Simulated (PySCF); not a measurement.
## NMR shielding calculation of C₃H₁₇FN₂Si₄

The run: NMR shielding calculation of C₃H₁₇FN₂Si₄, SMILES C[SiH](C)N[Si@@H]([SiH3])N[Si@H](C)F. Method and program: GIAO mPW1PW91/6-31G* NMR shielding, non-relativistic, gas phase (PySCF 2.14.0).

The geometry comes from this level: GFN2-xTB. Figures and captions count atoms from 1; the log counts them from 0 in places.

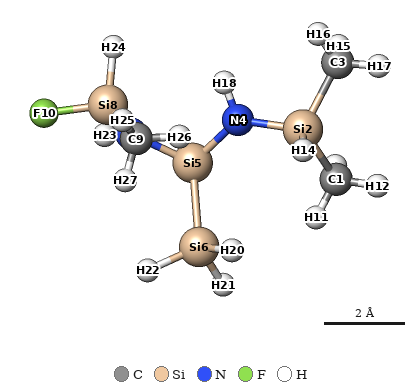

**Figure 1.** The input geometry (ball-and-stick view, seen at a tilt; atoms are numbered from 1 in the order of the input). Bond lengths as drawn: C–H 1.09 Å, C–Si 1.89 to 1.90 Å, F–Si 1.62 Å, H–N 1.01 Å, H–Si 1.46 to 1.48 Å, N–Si 1.72 to 1.75 Å and Si–Si 2.30 Å.

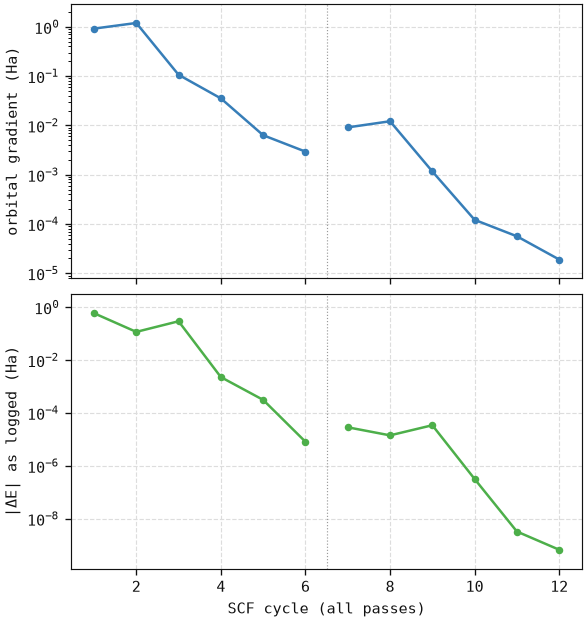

**Figure 2.** Convergence of the self-consistent field: orbital gradient and size of the energy change against the SCF cycle. The dotted line marks the change from a coarse to the final integration grid. The first 6 cycles use a coarse grid, the final grid takes over at cycle 7, and the field converges after 12 cycles in all.

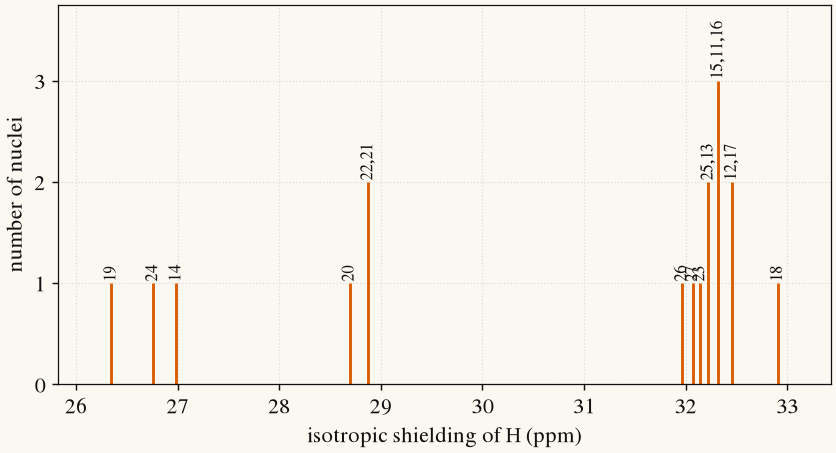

**Figure 3.** Isotropic shieldings of the hydrogen nuclei in this fixed geometry, labelled by atom number; shielding grows to the right, so chemical shift grows to the left. The least shielded is H19 (26.3 ppm), the most shielded H18 (32.9 ppm).

The input and output of the run follow.

### Input
```
{"job": {"xc": "mPW1PW91", "basis": "6-31G*", "kind": "nmr", "pop": false}, "charge": 0, "multiplicity": 1}
C      3.062276    -0.606976     0.014192
Si     1.816642     0.771636     0.393819
C      2.506249     2.482418    -0.059504
N      0.389938     0.507127    -0.558340
Si    -0.381588    -0.951783    -1.094831
Si    -0.285008    -2.579971     0.530042
N     -2.019239    -0.462793    -1.449399
Si    -3.055091     0.572863    -0.553453
C     -2.729394     0.420628     1.297822
F     -4.554179     0.057277    -0.888312
H      2.657780    -1.576622     0.287590
H      3.989176    -0.469350     0.562095
H      3.305759    -0.640067    -1.043628
H      1.471436     0.744294     1.830706
H      2.770508     2.540573    -1.111331
H      1.781671     3.265676     0.141391
H      3.397711     2.709145     0.516108
H     -0.058262     1.346986    -0.888542
H      0.147322    -1.331367    -2.423233
H      0.162771    -2.104457     1.846227
H      0.649183    -3.656803     0.165095
H     -1.569897    -3.253600     0.768960
H     -2.431570    -0.871608    -2.270560
H     -3.065416     1.950440    -1.043854
H     -3.371448     1.084273     1.869335
H     -1.699019     0.671611     1.527959
H     -2.908208    -0.593124     1.645810
```

The first line tells a small driver script what to run in PySCF; the rest is the geometry in Å.

Run as:
```bash
OMP_NUM_THREADS=1 python <driver script> task.json out
```

### What the program printed
```
coarse grid: 23504 points
cycle   1  E = -1491.8686072374  dE =  5.897e-01  |g| = 9.191e-01  |ddm| = 4.452e+00
cycle   2  E = -1491.7528461250  dE =  1.158e-01  |g| = 1.196e+00  |ddm| = 1.849e+00
cycle   3  E = -1492.0450445934  dE = -2.922e-01  |g| = 1.063e-01  |ddm| = 1.149e+00
cycle   4  E = -1492.0472997221  dE = -2.255e-03  |g| = 3.531e-02  |ddm| = 1.214e-01
cycle   5  E = -1492.0476098424  dE = -3.101e-04  |g| = 6.318e-03  |ddm| = 3.536e-02
cycle   6  E = -1492.0476179306  dE = -8.088e-06  |g| = 2.937e-03  |ddm| = 8.792e-03
final grid: 206240 points
cycle   7  E = -1491.9380414265  dE = -2.848e-05  |g| = 9.104e-03  |ddm| = 3.109e-02
cycle   8  E = -1491.9380273313  dE =  1.410e-05  |g| = 1.213e-02  |ddm| = 1.864e-02
cycle   9  E = -1491.9380613981  dE = -3.407e-05  |g| = 1.164e-03  |ddm| = 1.094e-02
cycle  10  E = -1491.9380617135  dE = -3.154e-07  |g| = 1.213e-04  |ddm| = 1.120e-03
cycle  11  E = -1491.9380617167  dE = -3.243e-09  |g| = 5.625e-05  |ddm| = 2.097e-04
cycle  12  E = -1491.9380617174  dE = -6.639e-10  |g| = 1.900e-05  |ddm| = 7.054e-05
converged SCF energy = -1491.9380617174

GIAO shielding tensors (ppm)
atom      isotropic    diamagn.    paramagn.     s11        s22        s33       span
  0 C      195.373     254.452     -59.079    188.400    196.302    201.417     13.016
  1 Si     420.454     884.125    -463.672    392.802    422.125    446.435     53.633
  2 C      195.992     251.836     -55.844    188.216    197.191    202.569     14.353
  3 N      239.614     327.667     -88.052    190.112    252.173    276.558     86.445
  4 Si     418.700     883.999    -465.299    392.514    417.099    446.489     53.975
  5 Si     497.398     885.157    -387.759    480.193    503.734    508.266     28.074
  6 N      230.797     321.948     -91.151    183.362    242.717    266.311     82.949
  7 Si     402.984     878.184    -475.200    364.151    419.538    425.264     61.113
  8 C      194.373     257.125     -62.752    188.488    192.046    202.586     14.099
  9 F      350.875     463.496    -112.621    310.512    362.836    379.278     68.766
 10 H       32.311      33.409      -1.098     26.747     31.716     38.470     11.723
 11 H       32.453      30.210       2.243     27.783     29.412     40.164     12.381
 12 H       32.230      31.837       0.393     28.926     29.808     37.954      9.027
 13 H       26.987      33.600      -6.613     23.494     26.159     31.308      7.814
 14 H       32.302      30.737       1.565     28.238     30.388     38.279     10.041
 15 H       32.339      31.622       0.716     27.599     30.754     38.662     11.063
 16 H       32.453      29.334       3.119     27.846     29.462     40.051     12.205
 17 H       32.906      36.749      -3.844     24.234     32.981     41.503     17.269
 18 H       26.348      31.547      -5.199     22.779     24.571     31.692      8.913
 19 H       28.692      33.787      -5.095     26.069     27.803     32.204      6.135
 20 H       28.876      31.290      -2.413     25.269     27.128     34.232      8.964
 21 H       28.874      31.665      -2.790     25.150     27.735     33.738      8.589
 22 H       32.142      28.935       3.207     24.397     29.011     43.018     18.621
 23 H       26.759      30.768      -4.010     22.835     24.950     32.491      9.656
 24 H       32.214      29.851       2.363     27.901     28.812     39.929     12.027
 25 H       31.963      36.580      -4.617     26.860     30.871     38.157     11.296
 26 H       32.070      32.765      -0.694     28.083     30.702     37.426      9.343
```

### Summary

| quantity | value |
| --- | --- |
| outcome | converged |
| total energy | −1491.938062 hartree |
| HOMO | −6.85 eV |
| LUMO | 0.05 eV |
| dipole moment | 2.06 D |
| isotropic shielding, C | 194.4 to 196.0 ppm |
| isotropic shielding, Si | 403.0 to 497.4 ppm |
| isotropic shielding, N | 230.8 to 239.6 ppm |
| isotropic shielding, F | 350.9 ppm |
| isotropic shielding, H | 26.3 to 32.9 ppm |
| hardware | 1 CPU thread, shared host |
| wall time | 70 s |
| peak memory | 1.1 GiB |

Hardware used: one thread of Arm Neoverse N1. The machine was shared with other jobs.
